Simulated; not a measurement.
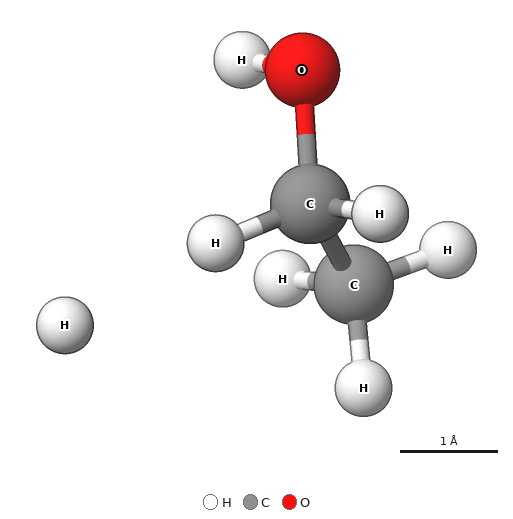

Fig. 1: The starting structure (ball-and-stick view, seen at a tilt). Bond lengths as drawn: C–C 1.52 Å, C–H 1.11 to 1.13 Å, C–O 1.41 Å and H–O 0.98 Å.

**C2H7O: molecular dynamics (part 1 of 4)**

The run: molecular dynamics of C2H7O, multiplicity 2. Method and program: UKS PBE-D4/def2-SVP.

It belongs to a series of runs on one base structure; here: dynamics from the highest image of the converged band.

The input
```yaml
crystal:
  periodic: [false, false, false]
  atoms:
    - { symbol: H, position_ang: [-0.671854, 0.70747, -0.736648] }
    - { symbol: C, position_ang: [0.234648, 0.063219, -0.53918] }
    - { symbol: C, position_ang: [0.449698, -0.048072, 0.966424] }
    - { symbol: O, position_ang: [0.14153, -1.18785, -1.190105] }
    - { symbol: H, position_ang: [-2.152058, 1.783008, -0.79172] }
    - { symbol: H, position_ang: [1.089635, 0.592132, -1.01199] }
    - { symbol: H, position_ang: [-0.417567, -0.539104, 1.458846] }
    - { symbol: H, position_ang: [0.569958, 0.951817, 1.432043] }
    - { symbol: H, position_ang: [1.353442, -0.650879, 1.189234] }
    - { symbol: H, position_ang: [-0.597531, -1.671841, -0.777004] }
magnetization:
  spin_polarized: true
  initial_magnetization: 1
basis:
  gaussian: { orbitals: def2-SVP }
hamiltonian:
  xc: pbe
  dispersion: d4
md:
  timestep: 0.5
  n_steps: 200
  ensemble: nve
  temperature: 100.0
  initial_velocities: maxwell_boltzmann
  seed: 7937
```

Command:
```bash
dft run input.yaml --threads 2 --pin off --max-ram 3072MiB --backend cpu --events-out ev --progress --plain --runs-dir out
```

Log
```
Engine: dft, x86_64-unknown-linux-gnu
Functional definition: PBE
  parameter kappa = 0.804
  parameter beta = 0.06672455060314922
  exchange = pbe_x(kappa = kappa, mu = beta*pi^2/3)
  correlation = pbe_c(beta = beta)
865 factors; their error is unknown
mean field evaluation 1: about -4215.4628 eV, gradient 4.2e1 eV
mean field evaluation 2: about -4186.8013 eV, gradient 8.2e1 eV
mean field evaluation 4: about -4223.6434 eV, gradient 5.3e0 eV
mean field evaluation 8: about -4223.8274 eV, gradient 2.4e-1 eV
mean field evaluation 16: about -4223.7917 eV, gradient 1.6e-4 eV
mean field -4223.79173068 eV, -155.2214831138 hartree, gradient 7.1e-6 eV, S^2 0.750959; 0 other end points of the search recorded, 0 dependent functions left out
the calculation of the forces begins
reference -4223.79176532 eV, -155.2214843865 hartree; 14, 13 occupied and 63, 64 virtual orbitals, 865 factors
md step     0: t =     0.00 fs  T =   100.0 K  F+E_penalty+E_count = -4223.90777905 eV  E_kin = 0.103408 eV  conserved = -4223.80437105 eV  (30 SCF iters)
these checks for a lower state are left out or cut short: starts, cluster_reference, orbital_swaps, neighbouring_geometries, increment
865 factors; their error is unknown
mean field -4223.79005091 eV, -155.2214213832 hartree, gradient 1.1e-5 eV, S^2 0.750957; 0 other end points of the search recorded, 0 dependent functions left out
the calculation of the forces begins
reference -4223.79008555 eV, -155.2214226561 hartree; 14, 13 occupied and 63, 64 virtual orbitals, 865 factors
md step     1: t =     0.50 fs  T =    98.5 K  F+E_penalty+E_count = -4223.90621798 eV  E_kin = 0.101877 eV  conserved = -4223.80434137 eV  (33 SCF iters)
[... from here on the SCF iterations and repeated set-up lines of each step are left out, up to the last step ...]
md step     2: t =     1.00 fs  T =    94.5 K  F+E_penalty+E_count = -4223.90198263 eV  E_kin = 0.097714 eV  conserved = -4223.80426833 eV  (33 SCF iters)
md step     3: t =     1.50 fs  T =    89.0 K  F+E_penalty+E_count = -4223.89620322 eV  E_kin = 0.092026 eV  conserved = -4223.80417772 eV  (33 SCF iters)
md step     4: t =     2.00 fs  T =    83.3 K  F+E_penalty+E_count = -4223.89028973 eV  E_kin = 0.086190 eV  conserved = -4223.80409996 eV  (33 SCF iters)
md step     5: t =     2.50 fs  T =    78.7 K  F+E_penalty+E_count = -4223.88545421 eV  E_kin = 0.081394 eV  conserved = -4223.80406001 eV  (26 SCF iters)
md step     6: t =     3.00 fs  T =    75.7 K  F+E_penalty+E_count = -4223.88232096 eV  E_kin = 0.078252 eV  conserved = -4223.80406854 eV  (26 SCF iters)
md step     7: t =     3.50 fs  T =    74.1 K  F+E_penalty+E_count = -4223.88076162 eV  E_kin = 0.076643 eV  conserved = -4223.80411844 eV  (26 SCF iters)
md step     8: t =     4.00 fs  T =    73.3 K  F+E_penalty+E_count = -4223.88001107 eV  E_kin = 0.075825 eV  conserved = -4223.80418602 eV  (26 SCF iters)
md step     9: t =     4.50 fs  T =    72.3 K  F+E_penalty+E_count = -4223.87902617 eV  E_kin = 0.074784 eV  conserved = -4223.80424218 eV  (33 SCF iters)
md step    10: t =     5.00 fs  T =    70.3 K  F+E_penalty+E_count = -4223.87694081 eV  E_kin = 0.072678 eV  conserved = -4223.80426290 eV  (33 SCF iters)
md step    11: t =     5.50 fs  T =    66.9 K  F+E_penalty+E_count = -4223.87343632 eV  E_kin = 0.069196 eV  conserved = -4223.80424003 eV  (33 SCF iters)
md step    12: t =     6.00 fs  T =    62.5 K  F+E_penalty+E_count = -4223.86886561 eV  E_kin = 0.064681 eV  conserved = -4223.80418488 eV  (26 SCF iters)
md step    13: t =     6.50 fs  T =    58.0 K  F+E_penalty+E_count = -4223.86407991 eV  E_kin = 0.059958 eV  conserved = -4223.80412221 eV  (26 SCF iters)
md step    14: t =     7.00 fs  T =    54.1 K  F+E_penalty+E_count = -4223.86005101 eV  E_kin = 0.055974 eV  conserved = -4223.80407701 eV  (26 SCF iters)
md step    15: t =     7.50 fs  T =    51.7 K  F+E_penalty+E_count = -4223.85748590 eV  E_kin = 0.053423 eV  conserved = -4223.80406272 eV  (26 SCF iters)
md step    16: t =     8.00 fs  T =    50.8 K  F+E_penalty+E_count = -4223.85661607 eV  E_kin = 0.052539 eV  conserved = -4223.80407708 eV  (26 SCF iters)
md step    17: t =     8.50 fs  T =    51.4 K  F+E_penalty+E_count = -4223.85722529 eV  E_kin = 0.053118 eV  conserved = -4223.80410746 eV  (26 SCF iters)
md step    18: t =     9.00 fs  T =    52.9 K  F+E_penalty+E_count = -4223.85883969 eV  E_kin = 0.054700 eV  conserved = -4223.80414014 eV  (26 SCF iters)
md step    19: t =     9.50 fs  T =    54.9 K  F+E_penalty+E_count = -4223.86094185 eV  E_kin = 0.056776 eV  conserved = -4223.80416635 eV  (26 SCF iters)
md step    20: t =    10.00 fs  T =    57.0 K  F+E_penalty+E_count = -4223.86310936 eV  E_kin = 0.058925 eV  conserved = -4223.80418422 eV  (26 SCF iters)
md step    21: t =    10.50 fs  T =    58.9 K  F+E_penalty+E_count = -4223.86505255 eV  E_kin = 0.060858 eV  conserved = -4223.80419503 eV  (30 SCF iters)
md step    22: t =    11.00 fs  T =    60.3 K  F+E_penalty+E_count = -4223.86659212 eV  E_kin = 0.062390 eV  conserved = -4223.80420211 eV  (25 SCF iters)
md step    23: t =    11.50 fs  T =    61.3 K  F+E_penalty+E_count = -4223.86761617 eV  E_kin = 0.063410 eV  conserved = -4223.80420657 eV  (25 SCF iters)
md step    24: t =    12.00 fs  T =    61.7 K  F+E_penalty+E_count = -4223.86805410 eV  E_kin = 0.063845 eV  conserved = -4223.80420891 eV  (25 SCF iters)
md step    25: t =    12.50 fs  T =    61.6 K  F+E_penalty+E_count = -4223.86786863 eV  E_kin = 0.063660 eV  conserved = -4223.80420851 eV  (33 SCF iters)
md step    26: t =    13.00 fs  T =    60.8 K  F+E_penalty+E_count = -4223.86706771 eV  E_kin = 0.062864 eV  conserved = -4223.80420376 eV  (33 SCF iters)
md step    27: t =    13.50 fs  T =    59.5 K  F+E_penalty+E_count = -4223.86573139 eV  E_kin = 0.061539 eV  conserved = -4223.80419274 eV  (33 SCF iters)
md step    28: t =    14.00 fs  T =    57.9 K  F+E_penalty+E_count = -4223.86404122 eV  E_kin = 0.059866 eV  conserved = -4223.80417514 eV  (33 SCF iters)
md step    29: t =    14.50 fs  T =    56.2 K  F+E_penalty+E_count = -4223.86228235 eV  E_kin = 0.058128 eV  conserved = -4223.80415449 eV  (25 SCF iters)
md step    30: t =    15.00 fs  T =    54.8 K  F+E_penalty+E_count = -4223.86078308 eV  E_kin = 0.056644 eV  conserved = -4223.80413910 eV  (26 SCF iters)
md step    31: t =    15.50 fs  T =    53.8 K  F+E_penalty+E_count = -4223.85978374 eV  E_kin = 0.055645 eV  conserved = -4223.80413874 eV  (26 SCF iters)
md step    32: t =    16.00 fs  T =    53.3 K  F+E_penalty+E_count = -4223.85928875 eV  E_kin = 0.055131 eV  conserved = -4223.80415746 eV  (27 SCF iters)
md step    33: t =    16.50 fs  T =    53.0 K  F+E_penalty+E_count = -4223.85900564 eV  E_kin = 0.054817 eV  conserved = -4223.80418896 eV  (27 SCF iters)
md step    34: t =    17.00 fs  T =    52.4 K  F+E_penalty+E_count = -4223.85844584 eV  E_kin = 0.054228 eV  conserved = -4223.80421766 eV  (26 SCF iters)
md step    35: t =    17.50 fs  T =    51.2 K  F+E_penalty+E_count = -4223.85716506 eV  E_kin = 0.052938 eV  conserved = -4223.80422678 eV  (26 SCF iters)
md step    36: t =    18.00 fs  T =    49.1 K  F+E_penalty+E_count = -4223.85501911 eV  E_kin = 0.050811 eV  conserved = -4223.80420825 eV  (26 SCF iters)
md step    37: t =    18.50 fs  T =    46.5 K  F+E_penalty+E_count = -4223.85229040 eV  E_kin = 0.048124 eV  conserved = -4223.80416684 eV  (26 SCF iters)
md step    38: t =    19.00 fs  T =    44.0 K  F+E_penalty+E_count = -4223.84961613 eV  E_kin = 0.045498 eV  conserved = -4223.80411791 eV  (26 SCF iters)
md step    39: t =    19.50 fs  T =    42.2 K  F+E_penalty+E_count = -4223.84775201 eV  E_kin = 0.043672 eV  conserved = -4223.80408039 eV  (26 SCF iters)
md step    40: t =    20.00 fs  T =    41.8 K  F+E_penalty+E_count = -4223.84727784 eV  E_kin = 0.043209 eV  conserved = -4223.80406920 eV  (26 SCF iters)
md step    41: t =    20.50 fs  T =    42.8 K  F+E_penalty+E_count = -4223.84836265 eV  E_kin = 0.044272 eV  conserved = -4223.80409016 eV  (26 SCF iters)
md step    42: t =    21.00 fs  T =    45.0 K  F+E_penalty+E_count = -4223.85067420 eV  E_kin = 0.046537 eV  conserved = -4223.80413768 eV  (26 SCF iters)
md step    43: t =    21.50 fs  T =    47.6 K  F+E_penalty+E_count = -4223.85346757 eV  E_kin = 0.049271 eV  conserved = -4223.80419609 eV  (26 SCF iters)
md step    44: t =    22.00 fs  T =    49.9 K  F+E_penalty+E_count = -4223.85583198 eV  E_kin = 0.051588 eV  conserved = -4223.80424437 eV  (30 SCF iters)
md step    45: t =    22.50 fs  T =    51.0 K  F+E_penalty+E_count = -4223.85702228 eV  E_kin = 0.052759 eV  conserved = -4223.80426294 eV  (33 SCF iters)
md step    46: t =    23.00 fs  T =    50.8 K  F+E_penalty+E_count = -4223.85676137 eV  E_kin = 0.052519 eV  conserved = -4223.80424226 eV  (34 SCF iters)
md step    47: t =    23.50 fs  T =    49.5 K  F+E_penalty+E_count = -4223.85538246 eV  E_kin = 0.051193 eV  conserved = -4223.80418903 eV  (26 SCF iters)
md step    48: t =    24.00 fs  T =    48.0 K  F+E_penalty+E_count = -4223.85371854 eV  E_kin = 0.049593 eV  conserved = -4223.80412593 eV  (26 SCF iters)
md step    49: t =    24.50 fs  T =    47.1 K  F+E_penalty+E_count = -4223.85274813 eV  E_kin = 0.048666 eV  conserved = -4223.80408261 eV  (25 SCF iters)
md step    50: t =    25.00 fs  T =    47.4 K  F+E_penalty+E_count = -4223.85313900 eV  E_kin = 0.049058 eV  conserved = -4223.80408093 eV  (24 SCF iters)
md step    51: t =    25.50 fs  T =    49.1 K  F+E_penalty+E_count = -4223.85491458 eV  E_kin = 0.050792 eV  conserved = -4223.80412296 eV  (25 SCF iters)
md step    52: t =    26.00 fs  T =    51.5 K  F+E_penalty+E_count = -4223.85742360 eV  E_kin = 0.053234 eV  conserved = -4223.80418966 eV  (25 SCF iters)
md step    53: t =    26.50 fs  T =    53.6 K  F+E_penalty+E_count = -4223.85963207 eV  E_kin = 0.055381 eV  conserved = -4223.80425103 eV  (25 SCF iters)
md step    54: t =    27.00 fs  T =    54.4 K  F+E_penalty+E_count = -4223.86058262 eV  E_kin = 0.056301 eV  conserved = -4223.80428148 eV  (33 SCF iters)
md step    55: t =    27.50 fs  T =    53.7 K  F+E_penalty+E_count = -4223.85979356 eV  E_kin = 0.055523 eV  conserved = -4223.80427019 eV  (33 SCF iters)
md step    56: t =    28.00 fs  T =    51.5 K  F+E_penalty+E_count = -4223.85743230 eV  E_kin = 0.053209 eV  conserved = -4223.80422332 eV  (25 SCF iters)
md step    57: t =    28.50 fs  T =    48.4 K  F+E_penalty+E_count = -4223.85422500 eV  E_kin = 0.050066 eV  conserved = -4223.80415904 eV  (26 SCF iters)
md step    58: t =    29.00 fs  T =    45.5 K  F+E_penalty+E_count = -4223.85117546 eV  E_kin = 0.047076 eV  conserved = -4223.80409946 eV  (26 SCF iters)
md step    59: t =    29.50 fs  T =    43.7 K  F+E_penalty+E_count = -4223.84921802 eV  E_kin = 0.045155 eV  conserved = -4223.80406303 eV  (26 SCF iters)
md step    60: t =    30.00 fs  T =    43.4 K  F+E_penalty+E_count = -4223.84892564 eV  E_kin = 0.044866 eV  conserved = -4223.80405925 eV  (26 SCF iters)
md step    61: t =    30.50 fs  T =    44.7 K  F+E_penalty+E_count = -4223.85035890 eV  E_kin = 0.046272 eV  conserved = -4223.80408640 eV  (26 SCF iters)
md step    62: t =    31.00 fs  T =    47.3 K  F+E_penalty+E_count = -4223.85309258 eV  E_kin = 0.048960 eV  conserved = -4223.80413261 eV  (26 SCF iters)
md step    63: t =    31.50 fs  T =    50.5 K  F+E_penalty+E_count = -4223.85640218 eV  E_kin = 0.052222 eV  conserved = -4223.80418015 eV  (33 SCF iters)
md step    64: t =    32.00 fs  T =    53.5 K  F+E_penalty+E_count = -4223.85954008 eV  E_kin = 0.055327 eV  conserved = -4223.80421270 eV  (33 SCF iters)
md step    65: t =    32.50 fs  T =    55.9 K  F+E_penalty+E_count = -4223.86199133 eV  E_kin = 0.057770 eV  conserved = -4223.80422178 eV  (33 SCF iters)
md step    66: t =    33.00 fs  T =    57.4 K  F+E_penalty+E_count = -4223.86360354 eV  E_kin = 0.059393 eV  conserved = -4223.80421064 eV  (31 SCF iters)
md step    67: t =    33.50 fs  T =    58.4 K  F+E_penalty+E_count = -4223.86453926 eV  E_kin = 0.060348 eV  conserved = -4223.80419092 eV  (33 SCF iters)
md step    68: t =    34.00 fs  T =    58.9 K  F+E_penalty+E_count = -4223.86509828 eV  E_kin = 0.060923 eV  conserved = -4223.80417499 eV  (33 SCF iters)
md step    69: t =    34.50 fs  T =    59.3 K  F+E_penalty+E_count = -4223.86552963 eV  E_kin = 0.061361 eV  conserved = -4223.80416841 eV  (33 SCF iters)
md step    70: t =    35.00 fs  T =    59.7 K  F+E_penalty+E_count = -4223.86594540 eV  E_kin = 0.061777 eV  conserved = -4223.80416819 eV  (33 SCF iters)
md step    71: t =    35.50 fs  T =    60.1 K  F+E_penalty+E_count = -4223.86636032 eV  E_kin = 0.062192 eV  conserved = -4223.80416794 eV  (33 SCF iters)
md step    72: t =    36.00 fs  T =    60.6 K  F+E_penalty+E_count = -4223.86678562 eV  E_kin = 0.062622 eV  conserved = -4223.80416392 eV  (33 SCF iters)
md step    73: t =    36.50 fs  T =    61.0 K  F+E_penalty+E_count = -4223.86728560 eV  E_kin = 0.063128 eV  conserved = -4223.80415789 eV  (33 SCF iters)
md step    74: t =    37.00 fs  T =    61.7 K  F+E_penalty+E_count = -4223.86795535 eV  E_kin = 0.063801 eV  conserved = -4223.80415459 eV  (33 SCF iters)
md step    75: t =    37.50 fs  T =    62.6 K  F+E_penalty+E_count = -4223.86884883 eV  E_kin = 0.064691 eV  conserved = -4223.80415823 eV  (33 SCF iters)
md step    76: t =    38.00 fs  T =    63.6 K  F+E_penalty+E_count = -4223.86991177 eV  E_kin = 0.065742 eV  conserved = -4223.80416999 eV  (33 SCF iters)
md step    77: t =    38.50 fs  T =    64.6 K  F+E_penalty+E_count = -4223.87096038 eV  E_kin = 0.066773 eV  conserved = -4223.80418764 eV  (33 SCF iters)
md step    78: t =    39.00 fs  T =    65.3 K  F+E_penalty+E_count = -4223.87171494 eV  E_kin = 0.067509 eV  conserved = -4223.80420608 eV  (33 SCF iters)
md step    79: t =    39.50 fs  T =    65.4 K  F+E_penalty+E_count = -4223.87187889 eV  E_kin = 0.067660 eV  conserved = -4223.80421889 eV  (33 SCF iters)
md step    80: t =    40.00 fs  T =    64.8 K  F+E_penalty+E_count = -4223.87124430 eV  E_kin = 0.067025 eV  conserved = -4223.80421926 eV  (33 SCF iters)
md step    81: t =    40.50 fs  T =    63.4 K  F+E_penalty+E_count = -4223.86980093 eV  E_kin = 0.065599 eV  conserved = -4223.80420241 eV  (33 SCF iters)
md step    82: t =    41.00 fs  T =    61.5 K  F+E_penalty+E_count = -4223.86781080 eV  E_kin = 0.063642 eV  conserved = -4223.80416871 eV  (33 SCF iters)
md step    83: t =    41.50 fs  T =    59.6 K  F+E_penalty+E_count = -4223.86579778 eV  E_kin = 0.061671 eV  conserved = -4223.80412654 eV  (33 SCF iters)
md step    84: t =    42.00 fs  T =    58.3 K  F+E_penalty+E_count = -4223.86441201 eV  E_kin = 0.060320 eV  conserved = -4223.80409180 eV  (33 SCF iters)
md step    85: t =    42.50 fs  T =    58.1 K  F+E_penalty+E_count = -4223.86418219 eV  E_kin = 0.060100 eV  conserved = -4223.80408189 eV  (31 SCF iters)
md step    86: t =    43.00 fs  T =    59.1 K  F+E_penalty+E_count = -4223.86524965 eV  E_kin = 0.061143 eV  conserved = -4223.80410621 eV  (33 SCF iters)
md step    87: t =    43.50 fs  T =    61.0 K  F+E_penalty+E_count = -4223.86722962 eV  E_kin = 0.063071 eV  conserved = -4223.80415874 eV  (33 SCF iters)
md step    88: t =    44.00 fs  T =    62.9 K  F+E_penalty+E_count = -4223.86930791 eV  E_kin = 0.065089 eV  conserved = -4223.80421881 eV  (33 SCF iters)
md step    89: t =    44.50 fs  T =    64.1 K  F+E_penalty+E_count = -4223.87055830 eV  E_kin = 0.066297 eV  conserved = -4223.80426100 eV  (33 SCF iters)
md step    90: t =    45.00 fs  T =    63.9 K  F+E_penalty+E_count = -4223.87033474 eV  E_kin = 0.066067 eV  conserved = -4223.80426730 eV  (33 SCF iters)
md step    91: t =    45.50 fs  T =    62.2 K  F+E_penalty+E_count = -4223.86854844 eV  E_kin = 0.064313 eV  conserved = -4223.80423536 eV  (33 SCF iters)
md step    92: t =    46.00 fs  T =    59.5 K  F+E_penalty+E_count = -4223.86570322 eV  E_kin = 0.061524 eV  conserved = -4223.80417898 eV  (33 SCF iters)
md step    93: t =    46.50 fs  T =    56.6 K  F+E_penalty+E_count = -4223.86268236 eV  E_kin = 0.058561 eV  conserved = -4223.80412138 eV  (33 SCF iters)
md step    94: t =    47.00 fs  T =    54.4 K  F+E_penalty+E_count = -4223.86038799 eV  E_kin = 0.056303 eV  conserved = -4223.80408548 eV  (33 SCF iters)
md step    95: t =    47.50 fs  T =    53.5 K  F+E_penalty+E_count = -4223.85938251 eV  E_kin = 0.055297 eV  conserved = -4223.80408529 eV  (33 SCF iters)
md step    96: t =    48.00 fs  T =    53.7 K  F+E_penalty+E_count = -4223.85966811 eV  E_kin = 0.055547 eV  conserved = -4223.80412105 eV  (33 SCF iters)
md step    97: t =    48.50 fs  T =    54.6 K  F+E_penalty+E_count = -4223.86068310 eV  E_kin = 0.056504 eV  conserved = -4223.80417921 eV  (33 SCF iters)
md step    98: t =    49.00 fs  T =    55.4 K  F+E_penalty+E_count = -4223.86151527 eV  E_kin = 0.057278 eV  conserved = -4223.80423696 eV  (33 SCF iters)
md step    99: t =    49.50 fs  T =    55.1 K  F+E_penalty+E_count = -4223.86125777 eV  E_kin = 0.056987 eV  conserved = -4223.80427073 eV  (33 SCF iters)
md step   100: t =    50.00 fs  T =    53.3 K  F+E_penalty+E_count = -4223.85937768 eV  E_kin = 0.055112 eV  conserved = -4223.80426531 eV  (33 SCF iters)
md step   101: t =    50.50 fs  T =    50.0 K  F+E_penalty+E_count = -4223.85595365 eV  E_kin = 0.051733 eV  conserved = -4223.80422051 eV  (33 SCF iters)
md step   102: t =    51.00 fs  T =    46.0 K  F+E_penalty+E_count = -4223.85167665 eV  E_kin = 0.047524 eV  conserved = -4223.80415257 eV  (33 SCF iters)
md step   103: t =    51.50 fs  T =    42.1 K  F+E_penalty+E_count = -4223.84759812 eV  E_kin = 0.043511 eV  conserved = -4223.80408752 eV  (33 SCF iters)
md step   104: t =    52.00 fs  T =    39.3 K  F+E_penalty+E_count = -4223.84472883 eV  E_kin = 0.040680 eV  conserved = -4223.80404901 eV  (31 SCF iters)
md step   105: t =    52.50 fs  T =    38.3 K  F+E_penalty+E_count = -4223.84367318 eV  E_kin = 0.039626 eV  conserved = -4223.80404745 eV  (26 SCF iters)
md step   106: t =    53.00 fs  T =    39.1 K  F+E_penalty+E_count = -4223.84446573 eV  E_kin = 0.040389 eV  conserved = -4223.80407671 eV  (26 SCF iters)
md step   107: t =    53.50 fs  T =    41.1 K  F+E_penalty+E_count = -4223.84666151 eV  E_kin = 0.042542 eV  conserved = -4223.80411951 eV  (33 SCF iters)
md step   108: t =    54.00 fs  T =    43.9 K  F+E_penalty+E_count = -4223.84959699 eV  E_kin = 0.045439 eV  conserved = -4223.80415790 eV  (33 SCF iters)
md step   109: t =    54.50 fs  T =    46.9 K  F+E_penalty+E_count = -4223.85267024 eV  E_kin = 0.048490 eV  conserved = -4223.80418055 eV  (33 SCF iters)
```

Cost: the PBE-D4/def2-SVP dynamics run behind this (10 atoms in its input) took 1.9 min (wall time) on 2 threads of AMD EPYC 9B45 (Zen 5), with a peak memory of 0.18 GiB. The host was shared with other jobs. The program was a development build.
